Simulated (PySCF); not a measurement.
C$_{3}$H$_{12}$FPSi$_{3}$

The calculation's input:

```
{"job": {"kind": "nmr", "xc": "PBE0", "basis": "pcSseg-1"}, "charge": 0, "multiplicity": 1}
F      3.598637     0.547999     1.787458
Si     2.026322     0.367166     1.465929
C      1.887295    -0.571795    -0.166691
Si     0.107978    -0.814104    -0.808360
P      0.287477    -1.738215    -2.857440
C     -0.708315     0.856366    -1.111371
C     -1.603072     1.476997    -0.346697
Si    -2.332024     0.863135     1.276925
H      1.515210     1.726120     1.382365
H      1.520596    -0.399331     2.594655
H      2.359858    -1.549465    -0.062500
H      2.461950    -0.045441    -0.930961
H     -0.654690    -1.631873     0.151780
H      0.555089    -3.016771    -2.401849
H     -1.064269    -2.003622    -2.990914
H     -0.392517     1.341035    -2.033542
H     -1.969496     2.443135    -0.683605
H     -1.263677     0.507448     2.214556
H     -3.144207     1.949289     1.834628
H     -3.193295    -0.297394     1.031693
```

Command:

```sh
OMP_NUM_THREADS=1 python probes_run.py task.json out
```

Geometry: GFN2-xTB.

Method: PBE0/pcSseg-1, SCF density, gas phase, non-relativistic in PySCF.

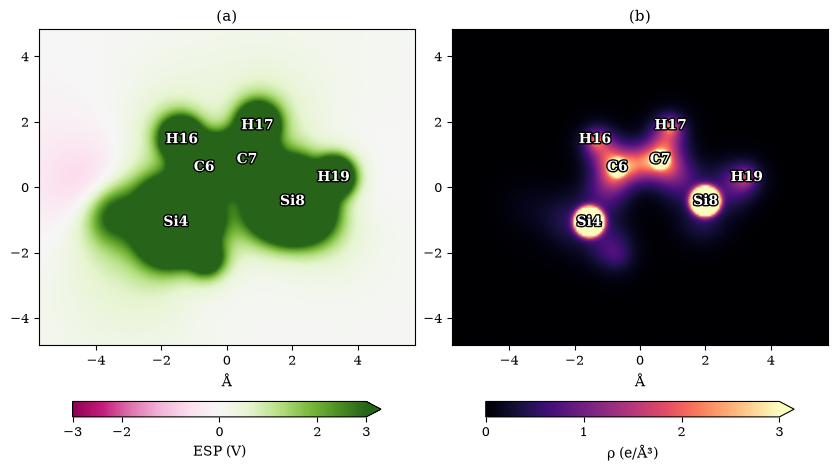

Figure 1. (a) electrostatic potential; (b) electron density on the plane of atoms C6, C7 and Si8.

Question: What do the fields say about this system?

Answer: Atoms in the plane: Si, C and H. C–C (1.33 Å): ρ at the midpoint is about 2.3 e/Å³. C–Si (1.88 Å): ρ at the midpoint is about 0.94 e/Å³. C–H (1.09 Å): the density is about 2 e/Å³ at the midpoint. Si–H (1.47 Å): ρ at the midpoint is about 0.81 e/Å³. In this plane, outside the dense part of the molecule, the potential is most negative (−0.6 V) near P5, which lies off the plane.

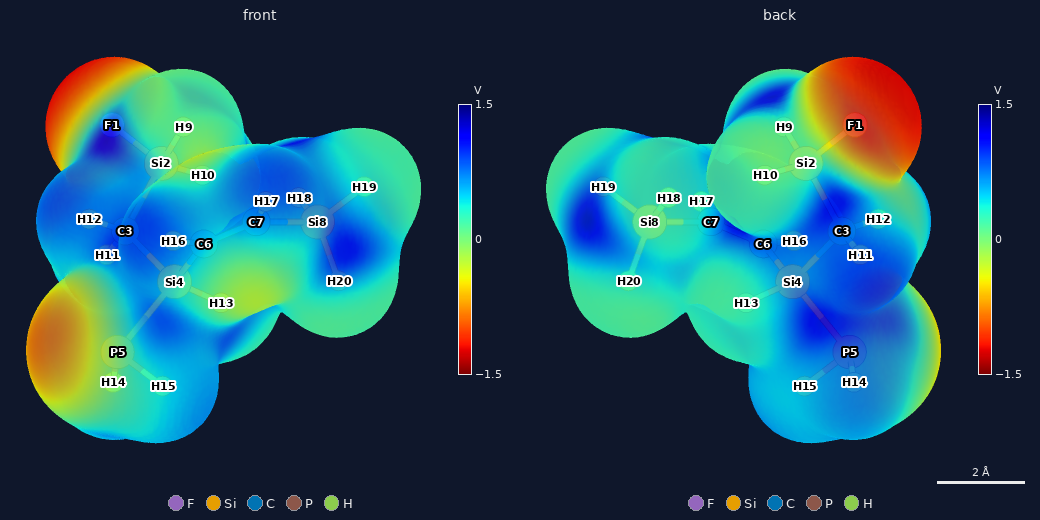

Figure 2. The electrostatic potential painted on the density surface at 0.002 e/bohr³, seen from the front and from behind; red is negative and blue positive.

Question: Where is the surface potential most negative and most positive?

Answer: The most negative region (about −1.2 V) lies over F1, the most positive (about +1.2 V) over Si2, Si4 and Si8.

The PBE0/pcSseg-1 NMR shielding run behind this (20 atoms in its input) needed 1.8 min on one thread of Arm Neoverse N1, with a peak memory of 1.1 GiB. The host was shared with other jobs.
